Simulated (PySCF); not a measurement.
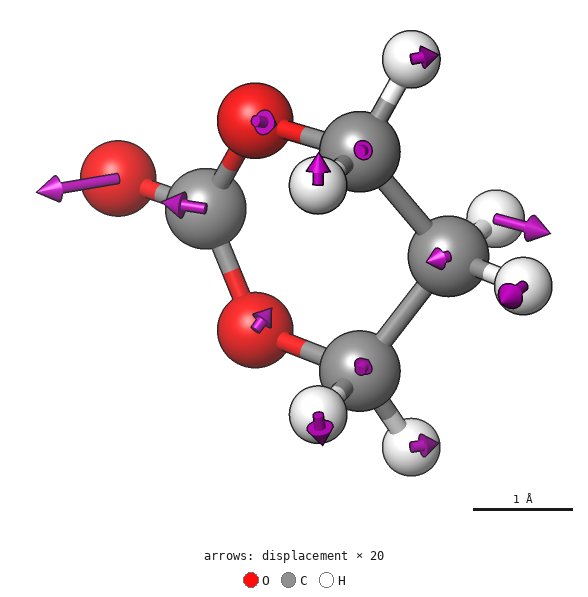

This is a relaxation of C4H6O3. The starting structure is drawn; purple arrows show the displacements, 20 times their true length. The two geometries are superimposed by the best rigid fit.

Style: ball-and-stick. Shown at a tilt.

The start comes from GFN2-xTB.

Level of theory: PySCF, PBE0-D3(BJ)/def2-SVP geometry optimisation, gas phase. 

Q: What happened in the run?

A: The largest move after the best rigid fit is that of an O atom, 0.046 Å. By element the largest moves are O 0.046 Å, H 0.033 Å, C 0.025 Å. Some distances before and after: C–C 1.521 → 1.508 Å, C–H 1.097 → 1.105 Å, C–O 1.338 → 1.343 Å. Among the angles between lasting bonds that change: O–C–O 120.2° → 118.0°. Over 11 geometry steps the energy falls by 0.029 eV. Largest force component: 0.94 eV/Å at the start, 0.019 eV/Å at the end. The run took about 80 core-seconds on a shared host.
